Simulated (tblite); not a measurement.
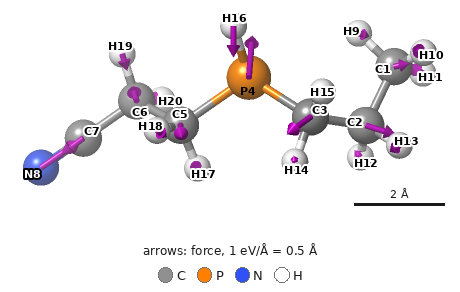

Starting geometry of C$_{6}$H$_{12}$NP with the computed forces as purple arrows. Style: ball-and-stick. Shown from a free direction.

The calculation used GFN2-xTB geometry optimisation, gas phase in tblite. 

Q: Is this structure relaxed? If not, where do the atoms go?

A: It isn't relaxed: the largest force vector, on P4, is 2.75 eV/Å. The final displacements have little in common with the starting forces (cosine between the two patterns 0.15). The atom that moves furthest after the best rigid fit is H17 (1.22 Å). By element the largest moves are H 1.22 Å, N 1.04 Å, C 0.60 Å, P 0.55 Å. Some distances before and after: P4–H16 1.472 → 1.405 Å, C6–H20 1.126 → 1.094 Å, C2–C3 1.497 → 1.526 Å, C1–H10 1.117 → 1.088 Å. Bond angles that change, for instance: C3–P4–C5 111.9° → 98.7°, C5–P4–H16 107.3° → 94.6°, C3–P4–H16 106.3° → 93.9°. Among other motions, groups turn about C3–P4 by about 55°, C1–C2 by about 30°, P4–C5 by about 20°. The energy falls by 89.3 kJ/mol in 152 geometry steps.

Time and hardware: the GFN2-xTB geometry optimisation behind this (20 atoms in its input) took 1.2 s on one thread of Arm Neoverse V1, with a peak memory of 0.18 GiB. The host was shared, so the time is rough.
